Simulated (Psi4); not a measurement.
**SiN2H4F2 (SMILES N[Si](N)(F)F): the HOMO–LUMO gap, rung by rung**

SiN2H4F2 has 9 atoms, charge 0, and is taken as a singlet. SMILES: `N[Si](N)(F)F`. Geometry: optimised at PBE0/def2-TZVP. This is one conformer, not always the lowest.

Quantity: the HOMO–LUMO gap, in eV. The values are calculated.

| level | kind | program | value (eV) | CPU time |
| --- | --- | --- | --- | --- |
| PBE-D4/def2-TZVPP (density fitting) | GGA | Psi4 | 6.43 | 74 s |
| r2SCAN-D4/def2-TZVPP (density fitting) | meta-GGA | Psi4 | 7.54 | 3.1 min |
| B3LYP-D4/def2-TZVPP (density fitting) | global hybrid | Psi4 | 8.17 | 71 s |
| PBE0-D4/def2-TZVPP (density fitting) | global hybrid | Psi4 | 8.82 | 68 s |
| wB97M-V/def2-TZVPP (density fitting) | range-separated hybrid | Psi4 | 12.68 | 4.5 min |

The values span 6.43 to 12.68 eV. Orbital gaps aren't excitation energies; they tend to grow with the share of exact exchange. CPU times are rough (shared hosts).

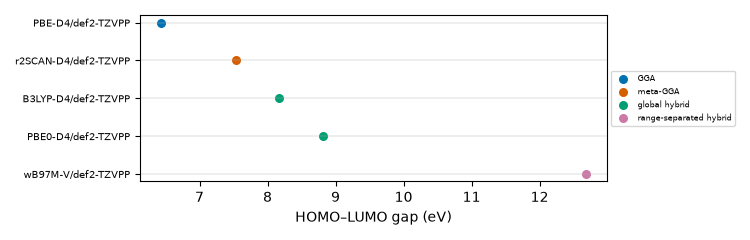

The values of the table, level by level.

Hardware used for the timed runs behind this: 2 threads of AMD EPYC 7R43 (Zen 3). The machines were shared with other jobs.
